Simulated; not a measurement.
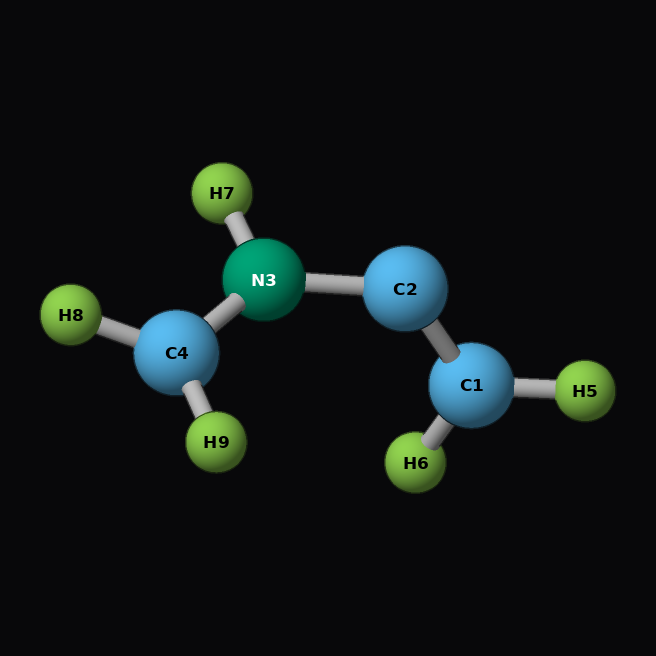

The questions are on Mulliken charges. The geometry was computed by an optimisation with PBE0-D4/def2-TZVP. No frequency run is at hand to confirm it as a minimum. Properties computed with RKS PBE0-D4/def2-TZVP.

List the Mulliken charges.

| atom | value (e) |
| --- | --- |
| C1 | −0.32 |
| C2 | −0.15 |
| N3 | −0.06 |
| C4 | −0.25 |
| H5 | 0.13 |
| H6 | 0.10 |
| H7 | 0.25 |
| H8 | 0.15 |
| H9 | 0.15 |

Mulliken values depend strongly on the basis set and can even reverse the polarity of a bond.

The PBE0-D4/def2-TZVP run behind this (9 atoms in its input) took 28 s of wall time on 2 threads of Arm Neoverse V1. The host was shared, and the program was a development build.
